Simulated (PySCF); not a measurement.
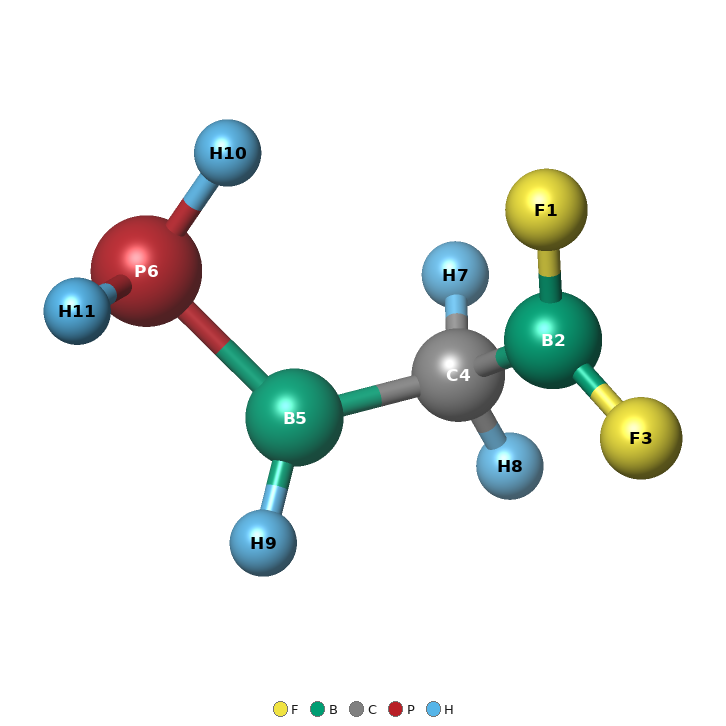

The computed structure is the end point of a GFN2-xTB optimisation. No frequency run is at hand to confirm it as a minimum. Method: B3LYP/pcJ-1 indirect spin-spin coupling, non-relativistic, gas phase (PySCF 2.14.0). Isotopes: 11B, 13C, 19F, 1H, 31P.

Give the spin–spin coupling constants of these pairs, with the number of bonds between them: C4/B5, B5/P6, B5/H9, B2/H7, B5/H11, B5/H7, F1/B5, F3/H8, F3/H7, P6/H7.

```json
{"pair": "C4, B5", "bonds apart": "1", "J (Hz)": "38.5"}
{"pair": "B5, P6", "bonds apart": "1", "J (Hz)": "48.7"}
{"pair": "B5, H9", "bonds apart": "1", "J (Hz)": "141.6"}
{"pair": "B2, H7", "bonds apart": "2", "J (Hz)": "−10.6"}
{"pair": "B5, H11", "bonds apart": "2", "J (Hz)": "−2.5"}
{"pair": "B5, H7", "bonds apart": "2", "J (Hz)": "−7.9"}
{"pair": "F1, B5", "bonds apart": "3", "J (Hz)": "3.2"}
{"pair": "F3, H8", "bonds apart": "3", "J (Hz)": "1.4"}
{"pair": "F3, H7", "bonds apart": "3", "J (Hz)": "13.4"}
{"pair": "P6, H7", "bonds apart": "3", "J (Hz)": "32.4"}
```

Density functionals are unreliable for couplings to fluorine, so those rows may be far off.

The geometry is semi-empirical. Around B, P such bond lengths and angles can be off by a tenth of an ångström or more and by several degrees, and values that hang on the shape move with them.

Run time: the B3LYP/pcJ-1 indirect spin-spin coupling run behind this (11 atoms in its input) took 83 s (wall time) on one thread of Intel Xeon at 2.5 GHz, with a peak memory of 0.83 GiB. The host was shared with other jobs, which can slow a run.
